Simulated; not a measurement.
# doublet [O2]− at 6 levels

We compute a comparison of 6 runs (UHF/STO-3G, U-r2SCAN0/STO-3G, U-wB97M-V/STO-3G, UPBE0/STO-3G, USVWN5/STO-3G, UCCSDT/STO-3G) of doublet [O2]−. 

Program for the calculation: unnamed code.

35 further runs of the same task are left out: 14 that didn't finish, 21 set aside as unsound or not needed.

### Step 1. Starting point

[O2]− has 2 atoms, charge -1, and is taken as a doublet. SMILES of the parent species: `O=O`. The shape is that of a PBE0-D4/def2-TZVP optimisation. That shape belongs to the parent species and isn't relaxed for this state.

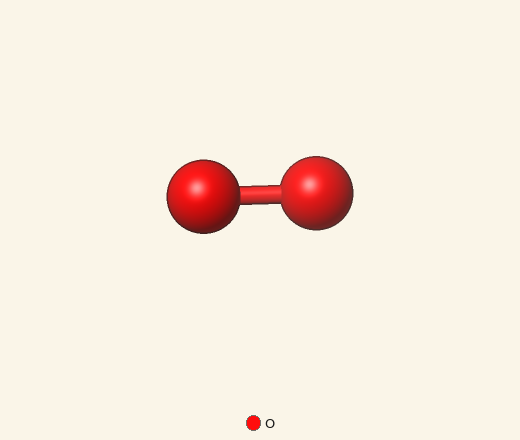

The structure, seen from a chosen angle (oxygen red).

### Step 2. A single-point energy at UHF/STO-3G (run 1)

File in.yaml:

```yaml
crystal:
  periodic: [false, false, false]
  atoms:
    - symbol: O
      position_ang: [0.509550, -0.164850, 0.262450]
    - symbol: O
      position_ang: [-0.509550, 0.164850, -0.262450]
basis:
  gaussian:
    orbitals: STO-3G
total_charge: -1
magnetization:
  spin_polarized: true
  initial_magnetization: 1
hamiltonian:
  xc: hf
accuracy: high
```

The run is started by

```
dft run in.yaml --threads 1 --pin off --max-ram 3480MiB --events-out events.jsonl --progress --plain --runs-dir runs
```

Output:

```text
Warning: RAYON_NUM_THREADS=1 ignored (pool sized by the plan → 1); use --threads N
Functional definition: HF
  name "HF"
  exchange = exact_x
  correlation = 0
149 factors; integrals over basis functions are off by at most 4.0e-8 eV
mean field evaluation 1: about -4009.4938 eV, gradient 5.7e0 eV
mean field evaluation 2: about -4009.6193 eV, gradient 5.8e0 eV
mean field evaluation 4: about -4009.7706 eV, gradient 1.5e-1 eV
mean field evaluation 8: about -4009.7706 eV, gradient 9.3e-6 eV
mean field -4009.77055804 eV, -147.3563500880 hartree, gradient 1.6e-8 eV, S^2 0.750755; 0 other end points of the search recorded, 0 dependent functions left out
reference -4009.77055804 eV, -147.3563500880 hartree; 9, 8 occupied and 1, 2 virtual orbitals, 149 factors
Total energy: -4009.77055804 eV, -147.3563500880 hartree
```

Run time: 0.06 s. Hardware: 1 thread of Arm Neoverse V1, shared host.

### Step 3. A single-point energy at U-r2SCAN0/STO-3G (run 2)

File job.yaml:

```yaml
crystal:
  periodic: [false, false, false]
  atoms:
    - {symbol: O, position_ang: [0.509550, -0.164850, 0.262450]}
    - {symbol: O, position_ang: [-0.509550, 0.164850, -0.262450]}
basis:
  gaussian:
    orbitals: STO-3G
total_charge: -1
magnetization:
  spin_polarized: true
  initial_magnetization: 1
hamiltonian:
  xc: {name: r2SCAN0}
accuracy: high
```

The run is started by

```
dft run job.yaml --threads 1 --pin off --max-ram 3480MiB --events-out events.jsonl --progress --plain --runs-dir runs
```

Output:

```text
Warning: RAYON_NUM_THREADS=1 ignored (pool sized by the plan → 1); use --threads N
Functional definition: r2SCAN0
  name "r2SCAN0"
  parameter a = 0.25
  parameter k0 = 0.174
  parameter k1 = 0.065
  parameter a1 = 4.9479
  exchange = (1 - a)*r2scan_x(k0 = k0, k1 = k1, a1 = a1) + a*exact_x
  correlation = r2scan_c
149 factors; integrals over basis functions are off by at most 4.0e-8 eV
mean field evaluation 1: about -4025.7915 eV, gradient 5.5e0 eV
mean field evaluation 2: about -4025.9685 eV, gradient 2.8e-1 eV
mean field evaluation 4: about -4025.9814 eV, gradient 9.4e-2 eV
mean field evaluation 8: about -4025.9814 eV, gradient 4.8e-5 eV
mean field -4025.98142173 eV, -147.9520883403 hartree, gradient 5.5e-9 eV, S^2 0.750324; 0 other end points of the search recorded, 0 dependent functions left out
reference -4025.98142182 eV, -147.9520883437 hartree; 9, 8 occupied and 1, 2 virtual orbitals, 149 factors
Total energy: -4025.98142182 eV, -147.9520883437 hartree
```

Run time: 1.6 s. Hardware: 1 thread of Arm Neoverse V1, shared host; peak memory 0.14 GiB.

Runs 3 to 5 aren't shown in full; the table further down has their settings and results.

### Step 4. A single-point energy at UCCSDT/STO-3G (run 6)

File job.yaml:

```yaml
crystal:
  periodic: [false, false, false]
  atoms:
    - symbol: O
      position_ang: [0.509550, -0.164850, 0.262450]
    - symbol: O
      position_ang: [-0.509550, 0.164850, -0.262450]
basis:
  gaussian:
    orbitals: STO-3G
total_charge: -1
magnetization:
  spin_polarized: true
  initial_magnetization: 1
correlation:
  method: ccsdt
  frozen_orbitals: {O: 1}
accuracy: high
scf:
  omitted_lower_state_checks: [cluster_reference, increment]
```

The run is started by

```
dft run job.yaml --threads 1 --pin off --max-ram 3480MiB --events-out events.jsonl --progress --plain --runs-dir runs
```

Output:

```text
Warning: RAYON_NUM_THREADS=1 ignored (pool sized by the plan → 1); use --threads N
[... 11 lines left out ...]
2 core orbitals not correlated: weight in the atoms' cores, before any rotation towards them, 1.000 or more for the frozen orbitals, at most 0.000 for the correlated occupied ones
[... 19 lines left out ...]
Total energy: -4011.30169118 eV, -147.4126181928 hartree
Checks for a lower state left out: cluster_reference, increment
```

Run time: 0.24 s. Hardware: 1 thread of Arm Neoverse V1, shared host.

### Step 5. Overview of the runs

```
run             level  frozen core orbitals  energy (Eh)   ⟨S²⟩  wall time
  1        UHF/STO-3G                     –  -147.356350  0.751     0.06 s
  2  U-r2SCAN0/STO-3G                     –  -147.952088  0.750      1.6 s
  3  U-wB97M-V/STO-3G                     –  -148.004542  0.750      5.4 s
  4      UPBE0/STO-3G                     –  -147.873711  0.750     0.48 s
  5     USVWN5/STO-3G                     –  -146.895870  0.750     0.48 s
  6     UCCSDT/STO-3G                     2  -147.412618  0.751     0.24 s
```

### Step 6. Results

| quantity | value |
| --- | --- |
| run 6: total energy | -147.41262 Eh |
| run 6: correlation energy (2 core orbitals frozen) | -56.3 mEh |
| run 6: ⟨S²⟩ of the reference determinant | 0.751 |
| run 6: T1 diagnostic | 0.003 |

In words: Totals of different functionals can't be ranked against each other. In runs 1, 2, 3, 4, 5, 6 the basis is minimal, so the values are rough. All runs together took 8.2 s, the longest 5.4 s.
